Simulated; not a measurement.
# Li on Pt(111): the work function

The potential energy of an electron, averaged over planes parallel to the surface, for a clean slab of Pt(111) and one with Li on its upper face (PBE). Zero is each slab's Fermi level.

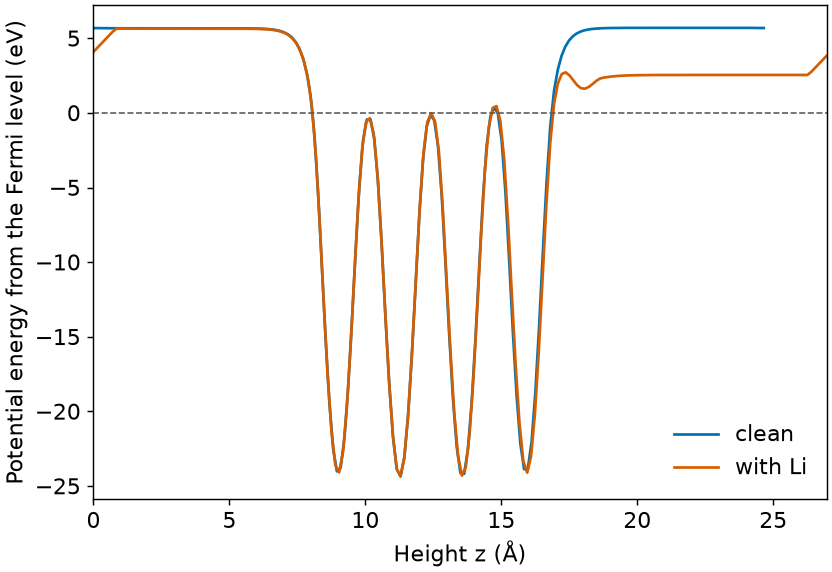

There is one Li atom to 26.6 Å² of surface. Li lowers the work function of the covered face from 5.70 to 2.55 eV; the bare lower face of the same slab stays at 5.65 eV. A drop means that the layer carries a dipole with its positive end outwards, of 0.46 e Å for each adsorbate. The slopes at the cell's edges are the counter-step of the dipole correction.

Values given without a source come from calculations.

Measured cost of the runs behind these results (PBE, cutoff 420 eV), all on 4 threads of Intel Xeon Platinum 8559C (Emerald Rapids), shared host:

| run | formula | atoms | k-mesh | wall time |
| --- | --- | --- | --- | --- |
| relaxation of atoms | Pt | 4 | 12×12×1 | 7.6 s |
| relaxation of atoms and DOS | LiPt16 | 17 | 6×6×1 | 59 s |
